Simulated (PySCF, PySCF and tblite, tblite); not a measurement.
**C₅H₇BrO₂: a path driven as rotation about a bond, and NMR exchange**

How fast is rotation about a bond in C₅H₇BrO₂ (`CC(=O)/C(Br)=C(/C)O`), and when do the exchanging lines merge?

Computed with tblite 0.8.0 (tight binding) and PySCF 2.14.0 (DFT, with response routines of our own); each step states its level. Atoms count from 0 throughout.

## (1) The starting structure

15 atoms, charge 0, multiplicity 1; geometry from: force field or distance geometry start.

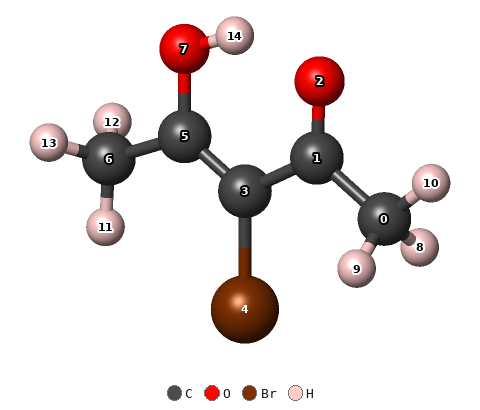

The starting geometry (carbon dark grey, oxygen red, bromine brown, hydrogen pink), atoms numbered.

## (2) GFN2-xTB relaxation, start minimum

Job settings and geometry (Å):

```
{"job": {"xc": "GFN2-xTB", "basis": "xTB", "kind": "relax"}, "charge": 0, "multiplicity": 1}
C     -2.607800    -0.253000     0.045900
C     -1.283500     0.419600    -0.171400
O     -1.217700     1.580500    -0.556900
C     -0.007600    -0.345000     0.110000
Br    -0.168000    -2.125600     0.728900
C      1.181800     0.258700    -0.076300
C      2.540400    -0.354100     0.152300
O      1.314100     1.575300    -0.515700
H     -2.737600    -0.536200     1.095900
H     -2.722700    -1.117200    -0.607600
H     -3.414500     0.456800    -0.208200
H      2.507700    -1.393000     0.510100
H      3.085300     0.228600     0.911000
H      3.118300    -0.346700    -0.779300
H      0.407500     1.959200    -0.660400
```

Command:

```bash
OMP_NUM_THREADS=1 python ens_run.py task.json out
```

One launch serves the whole session.

Output:

```text
step      E/eV     max force
  0    -720.35750    2.500
  1    -720.49494    1.141
  2    -720.52042    0.383
  3    -720.53201    0.293
  4    -720.54476    0.413
  5    -720.55328    0.275
  6    -720.55711    0.140
  7    -720.55920    0.140
  8    -720.56127    0.140
  9    -720.56312    0.094
 10    -720.56505    0.130
 11    -720.56703    0.158
 12    -720.56875    0.141
 13    -720.56975    0.066
 14    -720.57018    0.041
 15    -720.57049    0.065
 16    -720.57088    0.088
 17    -720.57128    0.076
 18    -720.57161    0.041
 19    -720.57187    0.034
 20    -720.57209    0.044
 21    -720.57227    0.038
 22    -720.57239    0.024
 23    -720.57248    0.025
 24    -720.57255    0.024
 25    -720.57260    0.016
 26    -720.57262    0.011
 27    -720.57264    0.010
 28    -720.57265    0.014
 29    -720.57266    0.013
 30    -720.57267    0.007
 31    -720.57267    0.003
 32    -720.46822    1.419
 33    -720.54248    0.773
 34    -720.56929    0.604
 35    -720.57526    0.313
 36    -720.57725    0.143
 37    -720.57782    0.067
 38    -720.57813    0.040
 39    -720.57825    0.029
 40    -720.57836    0.026
 41    -720.57845    0.025
 42    -720.57854    0.028
 43    -720.57860    0.021
 44    -720.57866    0.019
 45    -720.57873    0.021
 46    -720.57882    0.032
 47    -720.57893    0.036
 48    -720.57906    0.030
 49    -720.57922    0.033
 50    -720.57941    0.033
 51    -720.57963    0.037
 52    -720.57991    0.055
 53    -720.58031    0.063
 54    -720.58091    0.077
 55    -720.58174    0.086
 56    -720.58282    0.108
 57    -720.58419    0.115
 58    -720.58599    0.115
 59    -720.58822    0.147
 60    -720.58791    0.244
 61    -720.56953    0.814
 62    -720.59220    0.108
 63    -720.59346    0.113
 64    -720.59515    0.288
 65    -720.59694    0.069
 66    -720.59798    0.061
 67    -720.59882    0.228
 68    -720.60019    0.054
 69    -720.60066    0.050
 70    -720.60144    0.058
 71    -720.60181    0.046
 72    -720.60247    0.047
 73    -720.60290    0.057
 74    -720.60336    0.074
 75    -720.60382    0.073
 76    -720.60418    0.064
 77    -720.60458    0.058
 78    -720.60489    0.056
 79    -720.60515    0.046
 80    -720.60564    0.051
 81    -720.60618    0.045
 82    -720.60667    0.057
 83    -720.60698    0.061
 84    -720.60728    0.062
 85    -720.60756    0.048
 86    -720.60791    0.056
 87    -720.60819    0.057
 88    -720.60847    0.036
 89    -720.60867    0.036
 90    -720.60896    0.037
 91    -720.60910    0.032
 92    -720.60923    0.032
 93    -720.60939    0.037
 94    -720.60959    0.031
 95    -720.60978    0.033
 96    -720.60997    0.036
 97    -720.61017    0.036
 98    -720.61042    0.036
 99    -720.61064    0.038
100    -720.61075    0.027
101    -720.61079    0.017
102    -720.61084    0.019
103    -720.61089    0.020
104    -720.61095    0.016
105    -720.61098    0.014
106    -720.61099    0.012
107    -720.61101    0.009
108    -720.61102    0.008
109    -720.61103    0.007
110    -720.61104    0.008
111    -720.61105    0.007
112    -720.61105    0.006
113    -720.61106    0.005
114    -720.61106    0.005
115    -720.61107    0.004
116    -720.61107    0.003
```

The energy fell by 0.254 eV, and the atoms moved 0.44 Å (root mean square).

## (3) Relaxed scan, rotation

Job settings and geometry (Å):

```
{"job": {"xc": "GFN2-xTB", "basis": "xTB", "coordinate": [["t", [3, 5, 7, 14], 0.5], ["t", [6, 5, 7, 14], 0.5]], "kind": "drive"}, "charge": 0, "multiplicity": 1}
C     -2.559047    -0.240987     0.107988
C     -1.264515     0.446580    -0.201109
O     -1.232716     1.570934    -0.705213
C     -0.029393    -0.239118     0.105774
Br    -0.096154    -1.976221     0.885645
C      1.196140     0.315933    -0.143747
C      2.483889    -0.371529     0.163047
O      1.314105     1.514213    -0.680225
H     -2.621260    -0.459353     1.173058
H     -2.619640    -1.185799    -0.430059
H     -3.386388     0.400482    -0.183412
H      2.547718    -1.316216    -0.375363
H      2.551843    -0.593245     1.227297
H      3.308510     0.272300    -0.129459
H      0.397174     1.882154    -0.845170
```

Output:

```text
point  coordinate     E/eV
  0    104.200     -720.56892
  1    118.600     -720.44900
  2    133.400     -720.27976
  3    148.600     -720.10765
  4    164.000     -719.97150
  5    179.600     -719.89971
  6    195.100     -719.89016
  7    210.400     -719.92631
  8    225.500     -719.98275
  9    240.400     -720.03761
 10    255.200     -720.07739
 11    270.000     -720.09276
```

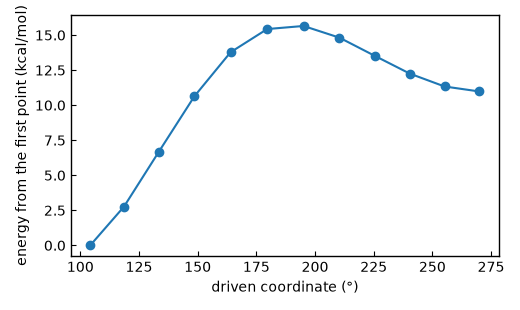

Energy along the scan.

## (4) Nudged elastic band, leg 1

Changed since step 3:

```diff
@@ -1,2 +1,2 @@
-{"job": {"xc": "GFN2-xTB", "basis": "xTB", "coordinate": [["t", [3, 5, 7, 14], 0.5], ["t", [6, 5, 7, 14], 0.5]], "kind": "drive"}, "charge": 0, "multiplicity": 1}
+{"job": {"xc": "GFN2-xTB", "basis": "xTB", "kind": "neb"}, "charge": 0, "multiplicity": 1}
 C     -2.559047    -0.240987     0.107988
```

Output:

```text
image   E - E0 / eV
  0       0.0000
  1       0.0665
  2       0.4021
  3       0.7225
  4       0.6702
  5       0.5519
  6       0.5149
```

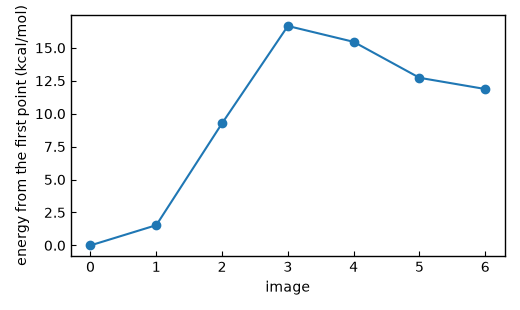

Energy along the band.

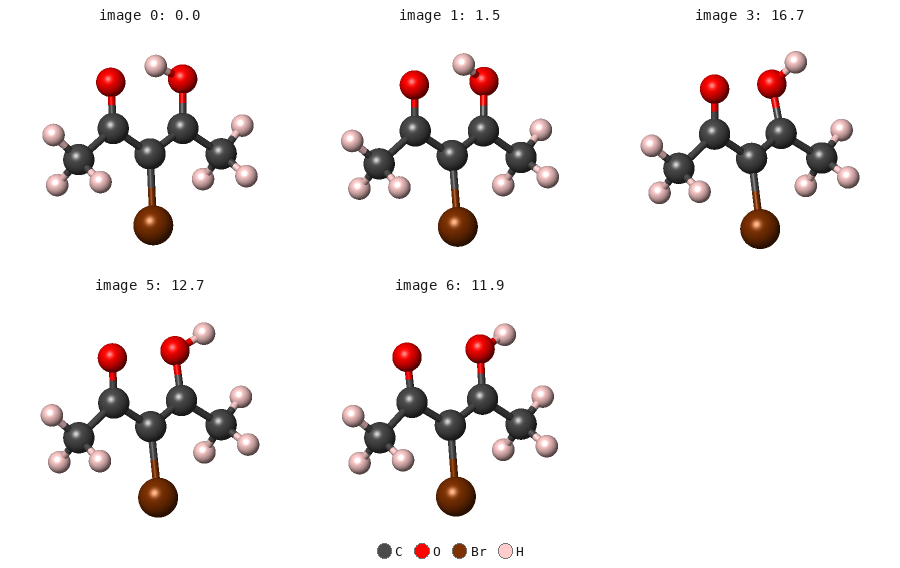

Images along the band, with energies in kcal/mol.

## (5) Saddle search, leg 1

Job settings and geometry (Å):

```
{"job": {"xc": "GFN2-xTB", "basis": "xTB", "kind": "saddle"}, "charge": 0, "multiplicity": 1}
C     -2.617548    -0.350366     0.085978
C     -1.376098     0.463635    -0.148229
O     -1.407076     1.623566    -0.489011
C     -0.083607    -0.212579     0.104124
Br    -0.110851    -1.866293     1.042134
C      1.118171     0.293787    -0.241642
C      2.421149    -0.340025     0.137724
O      1.172669     1.379742    -1.054451
H     -2.704992    -0.595187     1.143754
H     -2.577844    -1.282963    -0.473459
H     -3.485662     0.227844    -0.218860
H      2.504727    -1.328743    -0.313258
H      2.489265    -0.469701     1.217727
H      3.249302     0.272211    -0.209836
H      1.408394     2.185070    -0.582696
```

Output:

```text
step      E/eV     max force
  0    -719.88856   0.0554
  1    -719.88962   0.0956
  2    -719.88999   0.0280
  3    -719.89007   0.0289
  4    -719.89007   0.0124
  5    -719.89008   0.0032
lowest wavenumbers (cm-1): -517.3 48.3 110.8 117.6 171.0 178.8
```

Point group C1; 1 imaginary mode, 517i cm⁻¹, carried by H14. Steps downhill from it reached both ends.

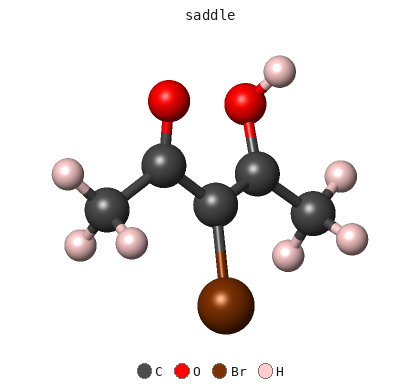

The saddle point.

## (6) Shieldings, start: PBE0/pcSseg-1

Job settings and geometry (Å):

```
{"job": {"kind": "nmr", "xc": "PBE0", "basis": "pcSseg-1", "pop": false}, "charge": 0, "multiplicity": 1}
C     -2.559047    -0.240987     0.107988
C     -1.264515     0.446580    -0.201109
O     -1.232716     1.570934    -0.705213
C     -0.029393    -0.239118     0.105774
Br    -0.096154    -1.976221     0.885645
C      1.196140     0.315933    -0.143747
C      2.483889    -0.371529     0.163047
O      1.314105     1.514213    -0.680225
H     -2.621260    -0.459353     1.173058
H     -2.619640    -1.185799    -0.430059
H     -3.386388     0.400482    -0.183412
H      2.547718    -1.316216    -0.375363
H      2.551843    -0.593245     1.227297
H      3.308510     0.272300    -0.129459
H      0.397174     1.882154    -0.845170
```

Output:

```text
coarse grid: 60896 points
cycle   1  E = -2918.1845406821  dE =  8.761e-02  |g| = 1.140e+00  |ddm| = 3.797e+00
cycle   2  E = -2917.6719956300  dE =  5.125e-01  |g| = 1.883e+00  |ddm| = 2.676e+00
cycle   3  E = -2918.3186159046  dE = -6.466e-01  |g| = 4.135e-01  |ddm| = 2.367e+00
cycle   4  E = -2918.3497367708  dE = -3.112e-02  |g| = 1.266e-01  |ddm| = 4.318e-01
cycle   5  E = -2918.3524332169  dE = -2.696e-03  |g| = 4.276e-02  |ddm| = 1.237e-01
cycle   6  E = -2918.3527438034  dE = -3.106e-04  |g| = 1.334e-02  |ddm| = 3.863e-02
cycle   7  E = -2918.3527766138  dE = -3.281e-05  |g| = 3.742e-03  |ddm| = 1.304e-02
cycle   8  E = -2918.3527795993  dE = -2.985e-06  |g| = 1.539e-03  |ddm| = 4.583e-03
final grid: 129136 points
cycle   9  E = -2918.3527928418  dE =  1.147e-06  |g| = 2.783e-03  |ddm| = 4.795e-03
cycle  10  E = -2918.3527881357  dE =  4.706e-06  |g| = 5.425e-03  |ddm| = 7.295e-03
cycle  11  E = -2918.3527945832  dE = -6.448e-06  |g| = 3.426e-04  |ddm| = 4.873e-03
cycle  12  E = -2918.3527946074  dE = -2.424e-08  |g| = 5.668e-05  |ddm| = 2.838e-04
cycle  13  E = -2918.3527946081  dE = -6.662e-10  |g| = 1.416e-05  |ddm| = 5.581e-05
converged SCF energy = -2918.3527946081

GIAO shielding tensors (ppm)
atom      isotropic    diamagn.    paramagn.     s11        s22        s33       span
  0 C      154.863     250.741     -95.878    138.731    144.004    181.855     43.124
  1 C      -17.794     246.212    -264.006    -88.967    -57.146     92.730    181.698
  2 O     -165.449     404.127    -569.576   -528.730   -287.719    320.103    848.833
  3 C       72.623     263.847    -191.224    -17.118    107.697    127.290    144.407
  4 Br    2199.142    3123.860    -924.718   1907.872   1918.609   2770.945    863.073
  5 C        1.985     250.572    -248.587    -89.411     -4.911    100.277    189.688
  6 C      160.421     248.615     -88.194    143.619    154.646    182.999     39.380
  7 O      133.464     393.708    -260.244    -10.012    135.314    275.091    285.103
  8 H       29.041      29.435      -0.393     24.229     30.135     32.760      8.531
  9 H       29.032      29.449      -0.418     24.192     30.166     32.737      8.545
 10 H       29.639      27.828       1.810     25.573     27.690     35.653     10.080
 11 H       29.215      28.872       0.342     24.348     29.644     33.652      9.305
 12 H       29.216      28.862       0.354     24.364     29.611     33.674      9.310
 13 H       29.669      27.479       2.190     24.939     27.989     36.080     11.141
 14 H       17.491      32.344     -14.854      4.921     17.437     30.114     25.193
```

Run time: 24 s. Hardware: 1 thread of Arm Neoverse V2, shared host; peak memory 1 GiB.

This run: HOMO -6.87 eV, LUMO -1.52 eV; dipole 1.71 D.

## (7) Shieldings, saddle of leg 1: PBE0/pcSseg-1

Job settings and geometry (Å):

```
{"job": {"kind": "nmr", "xc": "PBE0", "basis": "pcSseg-1", "pop": false}, "charge": 0, "multiplicity": 1}
C     -2.609737    -0.358456     0.045725
C     -1.374711     0.487478    -0.081168
O     -1.406056     1.666513    -0.347986
C     -0.081126    -0.190248     0.168553
Br    -0.108761    -1.816895     1.153006
C      1.114158     0.291617    -0.225936
C      2.421758    -0.353712     0.114335
O      1.162081     1.359379    -1.066703
H     -2.767134    -0.624414     1.090425
H     -2.506099    -1.279256    -0.524808
H     -3.467917     0.205869    -0.309512
H      2.474531    -1.354582    -0.313525
H      2.533500    -0.452682     1.193596
H      3.239922     0.239717    -0.285741
H      1.375591     2.179670    -0.610261
```

Output:

```text
coarse grid: 60896 points
cycle   1  E = -2918.1221634149  dE =  6.943e-02  |g| = 1.192e+00  |ddm| = 3.795e+00
cycle   2  E = -2917.4302996754  dE =  6.919e-01  |g| = 2.113e+00  |ddm| = 3.756e+00
cycle   3  E = -2918.2782087831  dE = -8.479e-01  |g| = 4.503e-01  |ddm| = 3.319e+00
cycle   4  E = -2918.3141704391  dE = -3.596e-02  |g| = 1.524e-01  |ddm| = 4.996e-01
cycle   5  E = -2918.3180093494  dE = -3.839e-03  |g| = 5.010e-02  |ddm| = 1.660e-01
cycle   6  E = -2918.3184734364  dE = -4.641e-04  |g| = 1.460e-02  |ddm| = 5.244e-02
cycle   7  E = -2918.3185214007  dE = -4.796e-05  |g| = 4.969e-03  |ddm| = 1.619e-02
cycle   8  E = -2918.3185264415  dE = -5.041e-06  |g| = 1.791e-03  |ddm| = 6.113e-03
final grid: 129136 points
cycle   9  E = -2918.3185311006  dE =  1.413e-06  |g| = 3.203e-03  |ddm| = 5.404e-03
cycle  10  E = -2918.3185247684  dE =  6.332e-06  |g| = 6.351e-03  |ddm| = 8.964e-03
cycle  11  E = -2918.3185332566  dE = -8.488e-06  |g| = 5.674e-04  |ddm| = 6.124e-03
cycle  12  E = -2918.3185333192  dE = -6.259e-08  |g| = 8.329e-05  |ddm| = 4.715e-04
cycle  13  E = -2918.3185333206  dE = -1.398e-09  |g| = 1.018e-05  |ddm| = 8.690e-05
cycle  14  E = -2918.3185333206  dE = -2.910e-11  |g| = 8.921e-06  |ddm| = 2.155e-05
converged SCF energy = -2918.3185333206

GIAO shielding tensors (ppm)
atom      isotropic    diamagn.    paramagn.     s11        s22        s33       span
  0 C      153.781     252.297     -98.516    138.889    140.711    181.743     42.854
  1 C      -10.214     242.645    -252.859   -102.464    -18.331     90.152    192.617
  2 O     -321.625     401.593    -723.218   -902.323   -399.049    336.498   1238.821
  3 C       53.113     262.582    -209.469    -42.316     92.616    109.039    151.356
  4 Br    2132.042    3123.656    -991.613   1808.032   1876.213   2711.882    903.850
  5 C       13.946     247.872    -233.926    -80.639     25.907     96.570    177.209
  6 C      158.056     249.506     -91.450    136.477    155.318    182.373     45.896
  7 O      201.254     389.672    -188.418    124.182    187.884    291.698    167.516
  8 H       28.903      29.373      -0.469     23.790     30.346     32.573      8.783
  9 H       29.145      29.830      -0.685     24.723     29.983     32.728      8.004
 10 H       29.685      27.809       1.876     25.884     27.670     35.501      9.618
 11 H       28.967      28.952       0.015     24.207     29.306     33.389      9.182
 12 H       29.341      29.564      -0.223     24.557     29.785     33.680      9.123
 13 H       29.834      28.248       1.585     25.306     28.446     35.749     10.442
 14 H       28.971      32.242      -3.271     22.377     25.017     39.520     17.143
```

It took 31 s on 1 thread of Arm Neoverse V2, shared host; peak memory 1 GiB.

This run: HOMO -7.14 eV, LUMO -1.53 eV; dipole 2.28 D.

The fields below are evaluated on a grid from the run's orbitals.

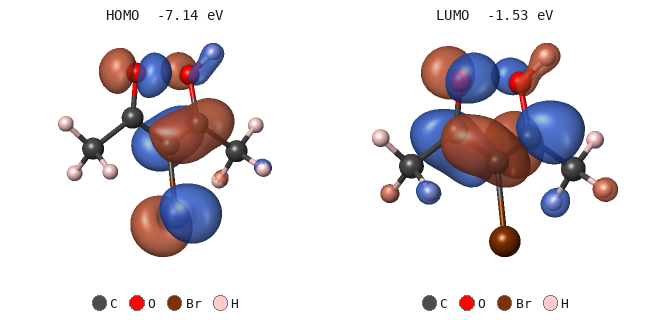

PBE0/pcSseg-1 orbitals near the gap, drawn at the value that encloses 70 % of each; the two colours are the two signs.

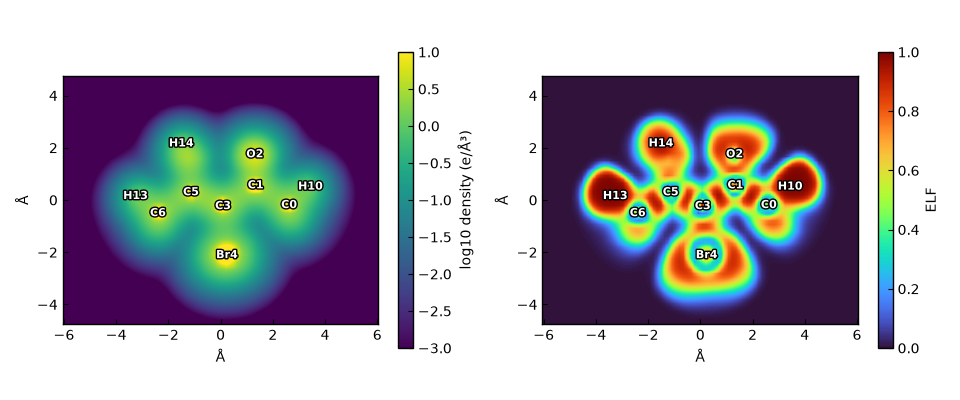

Density (left) and ELF (right) in a plane through or near 10 of the atoms.

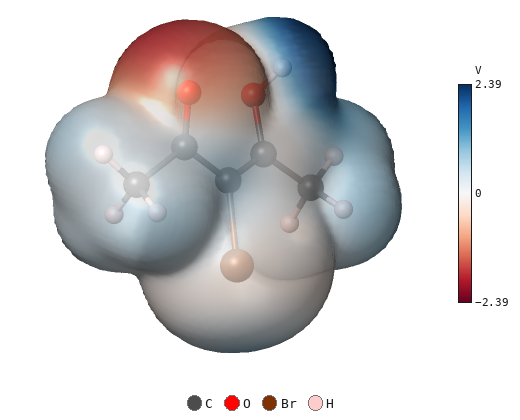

The potential that a unit positive charge feels on the 0.002 e/bohr³ surface, from -1.66 V near O2 to 2.39 V near H14.

## (8) Shieldings, end: PBE0/pcSseg-1

Job settings and geometry (Å):

```
{"job": {"kind": "nmr", "xc": "PBE0", "basis": "pcSseg-1", "pop": false}, "charge": 0, "multiplicity": 1}
C     -2.653770    -0.380473     0.128547
C     -1.430523     0.428135    -0.217553
O     -1.496574     1.530287    -0.713933
C     -0.129367    -0.188829     0.077856
Br    -0.104336    -1.927035     0.857150
C      1.069940     0.396608    -0.165619
C      2.372194    -0.269385     0.152314
O      1.101319     1.616844    -0.709778
H     -2.673062    -0.600619     1.194614
H     -2.648954    -1.325020    -0.412850
H     -3.540899     0.186801    -0.140329
H      2.452246    -1.220752    -0.373300
H      2.439600    -0.483159     1.219024
H      3.214214     0.360213    -0.132503
H      2.008469     1.926082    -0.833255
```

Output:

```text
coarse grid: 60896 points
cycle   1  E = -2918.1228020447  dE =  1.036e-01  |g| = 1.193e+00  |ddm| = 3.834e+00
cycle   2  E = -2917.1326636399  dE =  9.901e-01  |g| = 2.376e+00  |ddm| = 4.528e+00
cycle   3  E = -2918.2762597690  dE = -1.144e+00  |g| = 4.761e-01  |ddm| = 4.112e+00
cycle   4  E = -2918.3182869256  dE = -4.203e-02  |g| = 1.737e-01  |ddm| = 6.064e-01
cycle   5  E = -2918.3231474624  dE = -4.861e-03  |g| = 6.533e-02  |ddm| = 1.926e-01
cycle   6  E = -2918.3239951406  dE = -8.477e-04  |g| = 1.743e-02  |ddm| = 7.000e-02
cycle   7  E = -2918.3240597942  dE = -6.465e-05  |g| = 5.113e-03  |ddm| = 1.631e-02
cycle   8  E = -2918.3240646381  dE = -4.844e-06  |g| = 2.574e-03  |ddm| = 8.684e-03
final grid: 129136 points
cycle   9  E = -2918.3241116212  dE =  3.744e-06  |g| = 4.839e-03  |ddm| = 7.219e-03
cycle  10  E = -2918.3240967917  dE =  1.483e-05  |g| = 9.398e-03  |ddm| = 1.337e-02
cycle  11  E = -2918.3241169511  dE = -2.016e-05  |g| = 6.564e-04  |ddm| = 8.928e-03
cycle  12  E = -2918.3241170335  dE = -8.240e-08  |g| = 1.036e-04  |ddm| = 6.388e-04
cycle  13  E = -2918.3241170358  dE = -2.240e-09  |g| = 1.146e-05  |ddm| = 1.218e-04
cycle  14  E = -2918.3241170358  dE = -1.273e-11  |g| = 6.982e-06  |ddm| = 2.260e-05
converged SCF energy = -2918.3241170358

GIAO shielding tensors (ppm)
atom      isotropic    diamagn.    paramagn.     s11        s22        s33       span
  0 C      153.138     252.214     -99.075    136.062    142.372    180.981     44.919
  1 C       -6.641     241.403    -248.044    -96.376    -14.263     90.716    187.092
  2 O     -306.355     401.285    -707.640   -884.470   -376.751    342.157   1226.627
  3 C       70.398     261.222    -190.824    -12.927    104.814    119.308    132.235
  4 Br    2160.139    3123.658    -963.519   1832.090   1916.431   2731.895    899.806
  5 C       19.112     249.255    -230.143    -64.628     17.001    104.963    169.591
  6 C      155.801     250.348     -94.547    127.107    158.092    182.204     55.097
  7 O      145.422     388.597    -243.176     34.052    190.893    211.320    177.269
  8 H       29.076      29.673      -0.597     24.219     30.127     32.883      8.664
  9 H       29.068      29.673      -0.605     24.196     30.133     32.875      8.679
 10 H       29.786      27.728       2.057     25.956     27.756     35.644      9.688
 11 H       28.829      29.527      -0.698     23.725     29.666     33.095      9.371
 12 H       28.846      29.482      -0.636     23.847     29.485     33.207      9.361
 13 H       30.489      29.171       1.318     25.925     28.970     36.572     10.647
 14 H       26.578      31.638      -5.060     20.335     25.078     34.320     13.985
```

Wall time 24 s (1 thread of Arm Neoverse V2, shared host); peak memory 1 GiB.

This run: HOMO -6.70 eV, LUMO -1.13 eV; dipole 3.96 D.

(Continued in part 2 of 2.)
